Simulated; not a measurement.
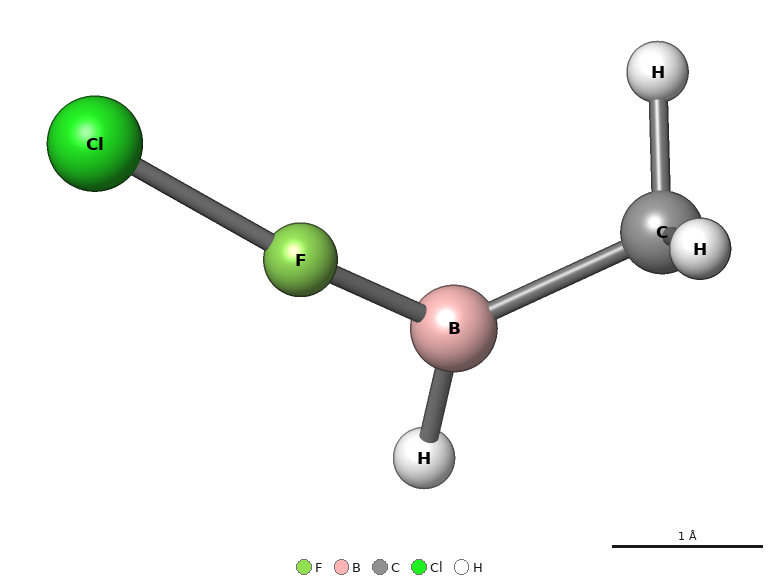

The structure as it stands in the input.

Input:

```yaml
crystal:
  periodic: [false, false, false]
  atoms:
    - {symbol: F, position_ang: [-0.985731, 1.649146, 0.362217]}
    - {symbol: B, position_ang: [-0.275359, 0.802276, -0.363511]}
    - {symbol: C, position_ang: [0.153380, -0.536014, 0.328084]}
    - {symbol: Cl, position_ang: [-1.368258, 2.963491, 1.228571]}
    - {symbol: H, position_ang: [-0.007688, 1.108682, -1.487385]}
    - {symbol: H, position_ang: [-0.727555, -1.080128, 0.680672]}
    - {symbol: H, position_ang: [0.761226, -0.325717, 1.213018]}
basis:
  gaussian: {orbitals: def2-SVP}
hamiltonian: {xc: pbe, dispersion: d4}
relax: {f_tol: 0.03, max_steps: 250}
```

It was started with:

```sh
dft run in.yaml --threads 2 --pin off --events-out ev --progress --plain --max-ram 4352MiB
```

What the program printed (its end):

```
mean field -16981.42129476 eV, -624.0557221617 hartree, gradient 1.5e-5 eV, S^2 0.000000; 2 other end points of the search recorded, 0 dependent functions left out
the calculation of the forces begins
reference -16981.42132623 eV, -624.0557233181 hartree; 20, 20 occupied and 55, 55 virtual orbitals, 829 factors
Total energy: -16981.51429049 eV, -624.0591396918 hartree
Atom 0 at    -1.428613     1.428943     0.571066 Å, force    -0.001445     0.005079     0.000542 eV/Å
Atom 1 at    -0.598079     0.707425    -0.217426 Å, force     0.000924     0.003940    -0.012596 eV/Å
Atom 2 at     0.117317    -0.449222     0.471540 Å, force    -0.003963    -0.000592     0.014909 eV/Å
Atom 3 at    -0.754078     3.713476     1.027840 Å, force    -0.000979    -0.001217    -0.000569 eV/Å
Atom 4 at    -0.526457     0.998656    -1.394478 Å, force    -0.001124    -0.001439     0.005705 eV/Å
Atom 5 at     0.364308    -1.394145    -0.042391 Å, force     0.003004    -0.007028    -0.013010 eV/Å
Atom 6 at     0.375617    -0.423398     1.545514 Å, force     0.003584     0.001258     0.005018 eV/Å
Dipole moment:     0.267769    -0.916937    -0.088143 e Å
```

Run time: the run behind this (7 atoms in its input) needed 24 s of wall time on 2 threads of Arm Neoverse V2. The host was shared, so the time is rough. The program was a development build.
